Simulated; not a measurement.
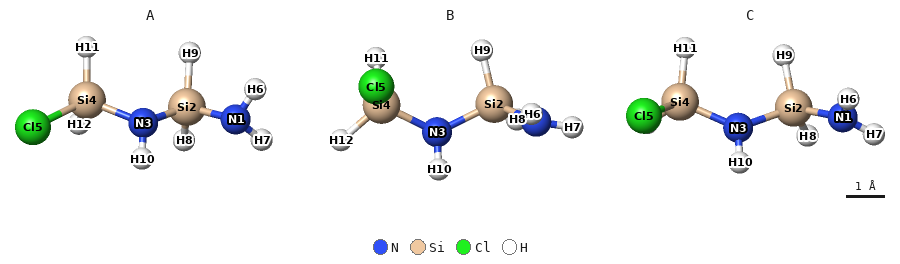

3 geometries from one relaxation of Si2N2H7Cl, in shuffled order. The picture is a ball-and-stick view, seen at a tilt.

The run was meant to prepare an end point of a later path (inversion) calculation, from a guessed geometry; whether the relaxed structure still is that end point isn't judged here.

These are results of an electronic-structure code, RKS B3LYP-D4/def2-mTZVP, not measurements. Set-up: no spin polarisation; force threshold 0.015 eV/Å; at most 40 steps.

**Put them in the order of the run, from the start to the converged end.**

A, C, B. They are steps 0, 6, 17, at +1.539 eV, +0.075 eV relative to the last. The atom that moves furthest after the best rigid fit is Cl5 (1.79 Å). By element the largest moves are Cl 1.79 Å, H 1.52 Å, N 1.04 Å, Si 0.27 Å. Some distances before and after: Si2–Si4 2.765 → 3.119 Å, Si4–Cl5 2.021 → 2.100 Å, N1–Si2 1.648 → 1.720 Å, Si2–N3 1.673 → 1.744 Å. Bond angles that change, for instance: Si2–N3–Si4 109.2° → 128.7°, N1–Si2–N3 97.7° → 110.5°, Si2–N1–H7 109.0° → 121.2°. Over 17 geometry steps the energy falls by 1.539 eV. The largest force component goes from 3.6 to 0.012 eV/Å. The run took 76 s on 2 threads of Arm Neoverse V2, with other jobs on the host, peak memory 0.3 GiB.
